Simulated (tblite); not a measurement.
C7H10O2Si: frequency calculation

C7H10O2Si, computed with GFN2-xTB harmonic vibrations, gas phase (tblite 0.8.0).

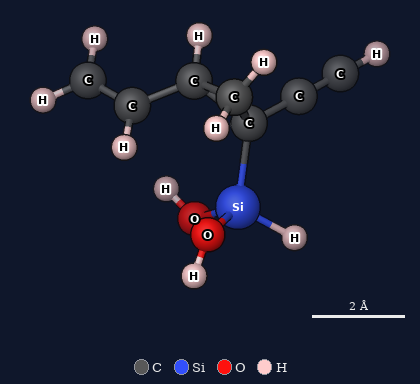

*The input geometry (ball-and-stick view, seen on its broad side).*

Bond lengths as drawn: C–C 1.20 to 1.53 Å, C–H 1.05 to 1.09 Å, C–Si 1.89 Å, H–O 0.95 Å, H–Si 1.45 Å and O–Si 1.63 Å.

## Key numbers

```json
{"quantity": "outcome", "value": "converged"}
{"quantity": "total energy", "value": "−814.2606 eV"}
{"quantity": "zero-point energy", "value": "91.9940 kcal/mol"}
{"quantity": "hardware", "value": "1 CPU thread, shared host"}
{"quantity": "wall time", "value": "0.89 s"}
{"quantity": "peak memory", "value": "0.18 GiB"}
```

## Input
```
{"job": {"kind": "ir", "xc": "GFN2-xTB", "basis": "xTB"}, "charge": 0, "multiplicity": 1}
C      1.705761     2.836459     0.491203
C      1.185818     1.756285     0.489285
C      0.559314     0.474214     0.465766
Si     1.603896    -0.877923    -0.349494
O      1.148889    -2.255528     0.394440
O      1.374729    -0.955519    -1.960768
C     -0.369380     0.157144     1.605273
C     -0.962464     0.512085     0.277181
C     -1.617931    -0.510589    -0.542047
C     -2.511167    -0.248781    -1.484385
H      2.167406     3.777974     0.502446
H      3.031893    -0.640501    -0.214946
H      1.477304    -3.095289     0.085268
H      0.581902    -0.624895    -2.374790
H     -0.421978    -0.873866     1.919635
H     -0.454880     0.874478     2.408749
H     -1.388278     1.505627     0.179137
H     -1.319253    -1.531082    -0.341719
H     -2.968449    -1.028344    -2.069132
H     -2.828280     0.758729    -1.701106
```

The first line tells a small driver script what to run in tblite; the rest is the geometry in Å.

Command:
```bash
OMP_NUM_THREADS=1 python <driver script> task.json out
```

## What the program printed
```
mode    cm-1     km/mol
  1    -102.6    112.08
  2      33.4      0.19
  3      65.2      0.90
  4      93.7      0.65
  5     112.7      0.66
  6     146.2      2.89
  7     165.7      2.19
  8     219.2      9.47
  9     253.6     10.62
 10     259.7     14.22
 11     313.4     94.95
 12     316.3     18.09
 13     355.4     49.69
 14     414.1      3.51
 15     449.4      2.63
 16     471.1      7.71
 17     532.8      5.14
 18     641.3     19.42
 19     648.9     65.56
 20     655.8     29.84
 21     680.6     14.08
 22     711.7    100.58
 23     780.7    121.45
 24     819.6    401.22
 25     852.1      2.80
 26     854.9    123.30
 27     879.7      6.27
 28     904.2     30.72
 29     916.7    111.31
 30     923.7    188.61
 31     955.7      3.85
 32    1016.7     20.52
 33    1037.5      5.95
 34    1064.7      4.06
 35    1072.7     33.49
 36    1194.3     23.23
 37    1197.6     11.59
 38    1256.1      7.29
 39    1282.6      4.20
 40    1370.9      2.46
 41    1426.0      4.16
 42    1458.7      0.96
 43    1694.8     32.15
 44    2274.5     32.92
 45    2342.6    290.01
 46    3026.3     24.83
 47    3064.1     21.41
 48    3080.3     31.96
 49    3096.3     25.29
 50    3104.0     24.79
 51    3125.4     55.13
 52    3396.8      3.13
 53    3665.3     18.65
 54    3674.5     14.74
```

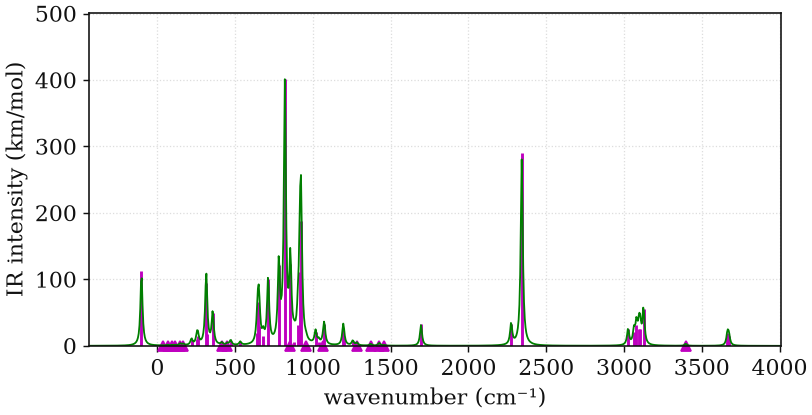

*Harmonic infrared spectrum, unscaled: sticks (degenerate modes added up, dark ones marked on the axis) with a Lorentzian envelope of 16 cm⁻¹ full width, scaled to the tallest stick; imaginary modes are drawn at negative wavenumbers.*

54 modes from 103i to 3674 cm⁻¹, 1 imaginary beyond 8i (103i cm⁻¹): a first-order saddle point, if the geometry is stationary. The strongest line is at 820 cm⁻¹ (401 km/mol).

Hardware used: one thread of AMD EPYC 9R45. The machine was shared with other jobs.
